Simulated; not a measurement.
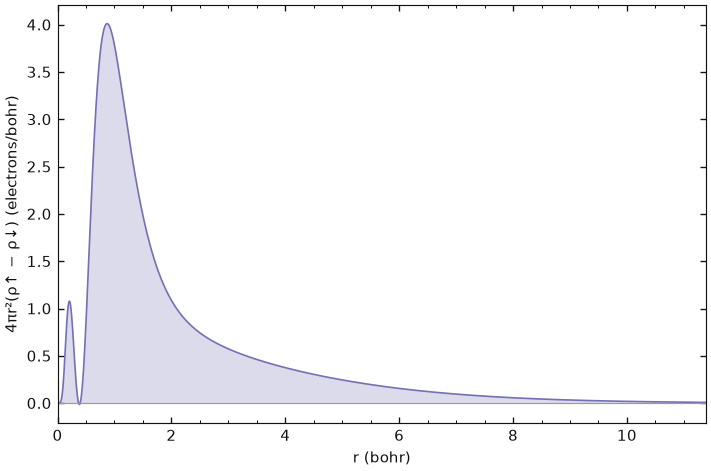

Atomic californium (Cf); electrons: [Rn] 5f10 6d2 (high spin). Method: scalar-relativistic Kohn-Sham, LDA (Slater exchange, Perdew-Wang correlation), spin-polarised, spherical densities, finite nucleus; computed with the in-house radial solver.

The plot shows the radial spin density.

Describe it and give its main numbers.

The curve integrates to 6 unpaired electrons, held by 5f (+4) and 6d (+2). Its largest value, 4.01 electrons/bohr, lies near r = 0.87 bohr. Regions of the opposite sign are negligible.

Run time: the run behind this took 0.42 s (wall time) on one thread (processor not recorded).
